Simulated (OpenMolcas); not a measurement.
**Excited-state calculation, with input and output: RuO4 (part 1 of 4)**

The run: excited-state calculation of RuO4. Method and program: MC-PDFT (ftPBE)/ANO-R1, sfX2C (OpenMolcas 26.06).

The geometry comes from this level: PBE0-D4/def2-TZVP.

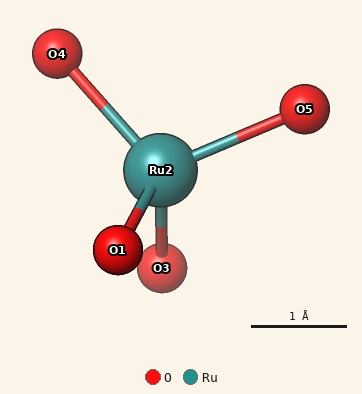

*The input geometry (ball-and-stick view, seen at a tilt; atoms are numbered from 1 in the order of the input). Sticks mark near contacts.*

Bond lengths as drawn: O–Ru 1.66 Å.

### The input
```
>>> EXPORT MOLCAS_PRINT=2

&GATEWAY
  COORD
  5
  angstrom
  O       -0.839900      -0.286700       1.406400
  Ru       0.000000       0.000000       0.000000
  O        1.399200      -0.898800      -0.003100
  O       -0.938400      -0.430700      -1.303700
  O        0.379100       1.616200      -0.099600
  BASIS = ANO-R1
  GROUP = NoSym
  RICD

&SEWARD
  GRIDINPUT
  Grid=UltraFine
  End of Grid

&RASSCF
  FILEORB = $CurrDir/step2.RasOrb
  SPIN = 1
  NACTEL = 8 0 0
  INACTIVE = 34
  RAS2 = 7
  CIROOT = 5 5 1
  ORBLISTING = Nothing
  CMSI

&MCPDFT
  KSDFT = FT:PBE
  MSPDFT
```

Hardware: 1 thread of Intel Xeon @ 2.50GHz (Skylake/Cascade Lake), 176 GiB of memory available, shared host.

Launch command:
```bash
export MOLCAS_MEM=1860
pymolcas step6.input > step6.log
```

### Log
```
--- Start Module: gateway ---

                                              &GATEWAY

                       available to each process: 1.9 GB of memory, 1 thread

++    Symmetry information:
      ---------------------

                    Character Table for C1

                             E
                    a        1  x, y, xy, Rz, z, xz, Ry, yz, Rx, I
--

++    Basis set information:
      ----------------------

      Basis set label: O.ANO-R...3S2P1D.

      Electronic valence basis set:
      ------------------
      Associated Effective Charge   8.000000 au
      Associated Actual Charge      8.000000 au
      Nuclear Model: Finite nucleus - Gaussian distribution
        Gaussian exponent, Xi/bohr**(-2):  5.86314E+08

      Shell  nPrim  nBasis  Cartesian Spherical Contaminant
         s      13       3        X
         p       8       2        X
         d       4       1                 X

      Basis set label: RU.ANO-R...6S4P3D1F.

      Electronic valence basis set:
      ------------------
      Associated Effective Charge  44.000000 au
      Associated Actual Charge     44.000000 au
      Nuclear Model: Finite nucleus - Gaussian distribution
        Gaussian exponent, Xi/bohr**(-2):  2.09653E+08

      Shell  nPrim  nBasis  Cartesian Spherical Contaminant
         s      23       6        X
         p      16       4        X
         d      12       3                 X
         f       6       1                 X

      Basis set label: O.ANO-R...3S2P1D.

      Electronic valence basis set:
      ------------------
      Associated Effective Charge   8.000000 au
      Associated Actual Charge      8.000000 au
      Nuclear Model: Finite nucleus - Gaussian distribution
        Gaussian exponent, Xi/bohr**(-2):  5.86314E+08

      Shell  nPrim  nBasis  Cartesian Spherical Contaminant
         s      13       3        X
         p       8       2        X
         d       4       1                 X
--

++    Molecular structure info:
      -------------------------

                    ************************************************
                    **** Cartesian Coordinates / bohr, angstrom ****
                    ************************************************

     Center  Label                x              y              z                     x              y              z
        1      O1              -1.587181      -0.541784       2.657711             -0.839900      -0.286700       1.406400
        2      RU2              0.000000       0.000000       0.000000              0.000000       0.000000       0.000000
        3      O3               2.644105      -1.698486      -0.005858              1.399200      -0.898800      -0.003100
        4      O4              -1.773319      -0.813905      -2.463636             -0.938400      -0.430700      -1.303700
        5      O5               0.716395       3.054175      -0.188217              0.379100       1.616200      -0.099600

                    ***************************************
                    *    InterNuclear Distances / bohr    *
                    ***************************************

               1 O1            2 RU2           3 O3            4 O4            5 O5
    1 O1       0.000000
    2 RU2      3.142626        0.000000
    3 O3       5.131894        3.142639        0.000000
    4 O4       5.131948        3.142706        5.131938        0.000000
    5 O5       5.131929        3.142711        5.131969        5.132081        0.000000

                    *******************************************
                    *    InterNuclear Distances / angstrom    *
                    *******************************************

               1 O1            2 RU2           3 O3            4 O4            5 O5
    1 O1       0.000000
    2 RU2      1.663006        0.000000
    3 O3       2.715681        1.663013        0.000000
    4 O4       2.715710        1.663049        2.715705        0.000000
    5 O5       2.715700        1.663051        2.715721        2.715780        0.000000
--

            Nuclear Potential Energy            522.85178591 au

--- Stop Module: gateway /rc=_RC_ALL_IS_WELL_ ---
--- Module gateway spent 8 seconds ---

--- Start Module: seward ---

                                              &SEWARD

                       available to each process: 1.9 GB of memory, 1 thread

               SEWARD will generate:
                  Multipole Moment integrals up to order  2
                  Kinetic Energy integrals
                  Nuclear Attraction integrals (finite nuclei - Gaussian type)
                  One-Electron Hamiltonian integrals
                  Velocity integrals
                  Relativistic X2C integrals
                  Orbital angular momentum around (  0.0000  -0.0000   0.0000 )
                  Velocity quadrupole around (  0.0000  -0.0000   0.0000 )
                  Atomic mean-field integrals
                  RI decomposed two-electron repulsion integrals stored Cholesky style
                   - acCD auxiliary basis
                   - CD Threshold:   1.00E-04

                   Integrals are discarded if absolute value <: 1.00E-14
                   Integral cutoff threshold is set to       <: 1.00E-16

            Nuclear Potential Energy            522.85178591 au

      Basis set specifications :
      Symmetry species         a
      Basis functions           96

--- Stop Module: seward /rc=_RC_ALL_IS_WELL_ ---
--- Module seward spent 7 seconds ---

--- Start Module: rasscf ---

                                              &RASSCF

                       available to each process: 1.9 GB of memory, 1 thread

      Header of the ONEINT file:
      --------------------------

      OrdInt status: non-squared

      Cartesian coordinates in angstrom:
      -----------------------------------------------------
      No.  Label        X            Y            Z
      -----------------------------------------------------
       1   O1        -0.83990000  -0.28670000   1.40640000
       2   RU2        0.00000000   0.00000000   0.00000000
       3   O3         1.39920000  -0.89880000  -0.00310000
       4   O4        -0.93840000  -0.43070000  -1.30370000
       5   O5         0.37910000   1.61620000  -0.09960000
      -----------------------------------------------------
      Nuclear repulsion energy =  522.85178591

++    Wave function specifications:
      -----------------------------

      Number of closed shell electrons          68
      Number of electrons in active shells       8
      Max number of holes in RAS1 space          0
      Max nr of electrons in RAS3 space          0
      Number of inactive orbitals               34
      Number of active orbitals                  7
      Number of secondary orbitals              55
      Spin quantum number                      0.0
      State symmetry                             1
--

++    Orbital specifications:
      -----------------------

      Symmetry species                           1
                                                 a
      Frozen orbitals                            0
      Inactive orbitals                         34
      Active orbitals                            7
      RAS1 orbitals                              0
      RAS2 orbitals                              7
      RAS3 orbitals                              0
      Secondary orbitals                        55
      Deleted orbitals                           0
      Number of basis functions                 96
--

++    CI expansion specifications:
      ----------------------------

      Number of CSFs                           490
      Number of spin combinations              630
      Number of determinants                  1225
      Number of root(s) required                 5
      Root chosen for geometry opt.              5
      CI roots used                              1     2     3     4     5
      weights                                0.200 0.200 0.200 0.200 0.200
      highest root included in the CI            5
      max. size of the explicit Hamiltonian    200
--

++    Optimization specifications:
      ----------------------------

      RASSCF algorithm: LK RI/DF
      Maximum number of macro iterations       200
      Maximum number of SX iterations          100
      Threshold for RASSCF energy            1.000E-08
      Threshold for max MO rotation          1.000E-01
      Threshold for max BLB element          1.000E-04
      Level shift parameter                  5.000E-01
      Make Quasi-Newton update
--

      The MO-coefficients are taken from the file:
      step2.RasOrb
      Title: RASSCF average (pseudo-natural) orbitals

      Total molecular charge    0.00

      ************************************************************************************************************************
      *                                            Wave function control section                                             *
      ************************************************************************************************************************

                                         RASSCF iterations: Energy and convergence statistics
                                         ----------------------------------------------------

          iter iter root      energy       change     param      element    value   shift minimum  type update hh:mm:ss
 Nr of preliminary CI iterations:   7
      Total energies have been shifted. Add                -4000.00 au
        1   1    5    0  -827.47277487    0.00E+00  -2.05E-04   40  60 1  7.79E-05   0.23   0.00    SX    NO    0:00:00
        2   1    5    0  -827.47277499   -1.24E-07* -1.57E-04   29  39 1  4.36E-05   0.23   0.00    SX    NO    0:00:00
        3   1    5    0  -827.47277503   -3.51E-08*  9.67E-05   28  43 1  4.20E-05   0.23   0.00    SX    NO    0:00:00
        4  11    5    0  -827.47278259   -7.56E-06*  1.10E-04   40  60 1 -6.02E-05   0.23   0.00    SX    NO    0:00:00
        5   1    4    0  -827.47278264   -4.51E-08* -7.55E-05   29  42 1  3.21E-05   0.23   1.16    QN   YES    0:00:00
        6   4    4    0  -827.47278266   -1.96E-08*  7.66E-05   30  41 1  2.06E-05   0.23   1.02    QN   YES    0:00:00
        7   1    4    0  -827.47278266   -4.56E-09   2.95E-05   28  43 1 -1.54E-05   0.23   1.06    QN   YES    0:00:00
      Convergence after  7 iterations
        8   3    4    0  -827.47278267   -4.54E-09   2.95E-05   29  52 1  6.46E-06   0.23   1.06    QN   YES    0:00:00

    CMS INTERMEDIATE-STATE OPTIMIZATION
     START MATRIX          XMS INTERMEDIATE STATES
     OPT ALGO                               NEWTON
     Q_a-a THRESHOLD                      1.00E-08
     GRAD  THRESHOLD                      1.00E-10
     MAX CYCLES                                100
     MIN CYCLES                                  5
 =======================================================================
      Cycle       Q_a-a        Difference  # Pos.     Largest    Step
                                           Hessian    Gradient   Scaled
 -----------------------------------------------------------------------
         0     56.92795446     0.00E+000      0     0.0000E+000   1.0
         1     56.93149563     3.54E-003      5     2.0272E-002   1.0
         2     56.93629338     4.80E-003      4     1.7740E-002   1.0
         3     56.94862811     1.23E-002      5     2.3917E-002   1.0
         4     56.95101113     2.38E-003      3     1.2231E-002   1.0
         5     56.95751979     6.51E-003      3     1.7617E-002   1.0
         6     56.95884083     1.32E-003      2     1.6328E-002   1.0
         7     56.96074060     1.90E-003      2     1.5028E-002   1.0
         8     56.96183985     1.10E-003      2     4.2636E-003   1.0
         9     56.96192723     8.74E-005      1     5.8457E-003   1.0
        10     56.96336993     1.44E-003      1     9.9275E-003   1E-1
        11     56.96562399     2.25E-003      1     8.2696E-003   1E-2
        12     56.96726080     1.64E-003      0     1.0646E-002   1.0
        13     56.96730650     4.57E-005      0     1.9436E-003   1.0
        14     56.96730656     6.77E-008      0     6.7270E-005   1.0
        15     56.96730656     5.04E-013      0     2.1984E-007   1.0
        16     56.96730656     2.84E-014      0     6.1045E-013   1.0
    CONVERGENCE REACHED
 =======================================================================

 =======================================================================

           Do_Rotate.txt is found in scratch directory.
           Following properties are for CMS intermediate states.

 =======================================================================

      ************************************************************************************************************************
                                                      Wave function printout:
                       occupation of active orbitals, and spin coupling of open shells (u,d: Spin up or down)
      ************************************************************************************************************************

      Note: transformation to natural orbitals
      has been made, which may change the order of the CSFs.

      printout of CI-coefficients larger than  0.05 for root  1
      energy=   -4827.462639
      conf/sym  1111111     Coeff  Weight
             1  2222000   0.30124 0.09074
             4  222u0d0  -0.14325 0.02052
             5  2220ud0  -0.05458 0.00298
            13  22u20d0  -0.13099 0.01716
            17  22ud020  -0.06361 0.00405
            31  2u22d00  -0.22591 0.05103
            32  2u2d200  -0.16649 0.02772
            33  2u220d0   0.53835 0.28982
            34  2u2dud0   0.16581 0.02749
            36  2u202d0  -0.09484 0.00899
            39  2u2200d   0.21426 0.04591
            42  2u2020d  -0.05189 0.00269
            43  2u2d0ud   0.08204 0.00673
            54  u22dud0   0.07859 0.00618
            57  u22d020   0.05435 0.00295
            91  2ud2200  -0.05449 0.00297
            92  2ud2ud0   0.07793 0.00607
            94  2ud2020   0.05367 0.00288
           131  2022200  -0.17997 0.03239
           132  2022ud0   0.13855 0.01919
           133  202u2d0  -0.05657 0.00320
           139  20220ud   0.05315 0.00283
           151  ud22200  -0.14409 0.02076
           152  ud22ud0   0.26516 0.07031
           155  ud2ud20   0.08654 0.00749
           156  ud20220   0.05930 0.00352
           157  ud22u0d   0.06694 0.00448
           174  0222020  -0.20336 0.04136
           192  2uud2d0  -0.05193 0.00270
           208  u2udd20   0.05264 0.00277
           221  uu22dd0  -0.12558 0.01577
           227  uu220dd   0.06873 0.00472
           336  uud22d0   0.05979 0.00357
           342  uud2udd   0.05390 0.00291
           344  uud202d   0.05720 0.00327
           376  0u222d0   0.12082 0.01460
           377  0u22d20   0.09519 0.00906
           378  0u2d220   0.09133 0.00834
           382  0u22udd   0.07175 0.00515
           384  0u2202d   0.06868 0.00472
           446  0022220   0.06496 0.00422

      printout of CI-coefficients larger than  0.05 for root  2
      energy=   -4827.462650
      conf/sym  1111111     Coeff  Weight
             1  2222000   0.30165 0.09099
             4  222u0d0   0.14335 0.02055
             5  2220ud0   0.05455 0.00298
            13  22u20d0  -0.13105 0.01717
            17  22ud020   0.06359 0.00404
            31  2u22d00  -0.22676 0.05142
            32  2u2d200  -0.16693 0.02786
            33  2u220d0  -0.53760 0.28901
            34  2u2dud0  -0.16509 0.02726
            36  2u202d0   0.09467 0.00896
            39  2u2200d   0.21450 0.04601
            42  2u2020d  -0.05198 0.00270
            43  2u2d0ud  -0.08203 0.00673
            54  u22dud0   0.07913 0.00626
            57  u22d020  -0.05441 0.00296
            91  2ud2200   0.05456 0.00298
            92  2ud2ud0   0.07774 0.00604
            94  2ud2020  -0.05378 0.00289
           131  2022200  -0.17977 0.03232
           132  2022ud0  -0.13690 0.01874
           133  202u2d0   0.05652 0.00319
           139  20220ud  -0.05306 0.00282
           151  ud22200   0.14551 0.02117
           152  ud22ud0   0.26592 0.07071
           155  ud2ud20  -0.08648 0.00748
           156  ud20220  -0.05915 0.00350
           157  ud22u0d  -0.06669 0.00445
           174  0222020  -0.20364 0.04147
           192  2uud2d0  -0.05190 0.00269
           208  u2udd20   0.05268 0.00278
           221  uu22dd0  -0.12563 0.01578
           227  uu220dd   0.06873 0.00472
           336  uud22d0  -0.05969 0.00356
           342  uud2udd  -0.05374 0.00289
           344  uud202d   0.05733 0.00329
           376  0u222d0  -0.12060 0.01454
           377  0u22d20   0.09534 0.00909
           378  0u2d220   0.09149 0.00837
           382  0u22udd  -0.07150 0.00511
           384  0u2202d   0.06883 0.00474
           446  0022220   0.06502 0.00423
```

The OpenMolcas run behind this (5 atoms in its input) took 46 s of wall time on one thread of Intel Xeon Platinum 8259CL (Skylake/Cascade Lake). The machine was shared with other jobs.
